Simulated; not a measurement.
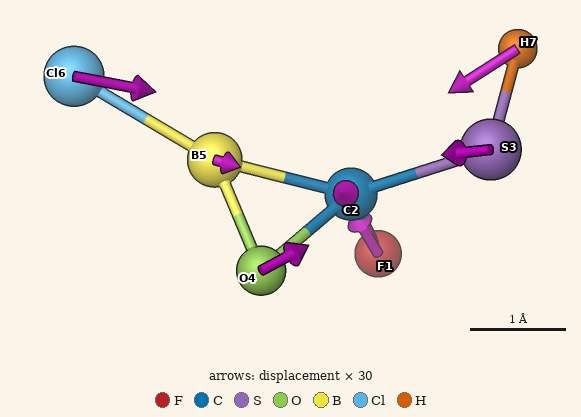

A relaxation of CHBClFOS. The starting structure is drawn; purple arrows show the displacements, 30 times their true length. The two geometries are superimposed by the best rigid fit.

A ball-and-stick model, seen at a tilt.

The start comes from PBE-D4/def2-SVP.

Computed with an electronic-structure code, RKS PBE0-D4/def2-TZVP. Settings: force threshold 0.005 eV/Å; at most 150 steps.

Question: Describe the change and its energy.

Answer: The energy falls by 0.91 kcal/mol in 6 geometry steps. Largest force component: 1 eV/Å at the start, 0.0019 eV/Å at the end. The atom that moves furthest after the best rigid fit is Cl6 (0.032 Å). By element the largest moves are Cl 0.032 Å, H 0.029 Å, F 0.024 Å, S 0.022 Å, O 0.022 Å, C 0.016 Å. Among the contacts that change: C2–O4 1.499 → 1.466 Å, C2–S3 1.807 → 1.780 Å, S3–H7 1.363 → 1.343 Å, B5–Cl6 1.724 → 1.705 Å.

The PBE0-D4/def2-TZVP relaxation behind this (7 atoms in its input) took 2.8 min of wall time on 4 threads (processor not recorded). Command: `dft run in.yaml --threads 4 --pin off --events-out ev --progress --plain --max-ram 10444MiB`. The program was a development build.
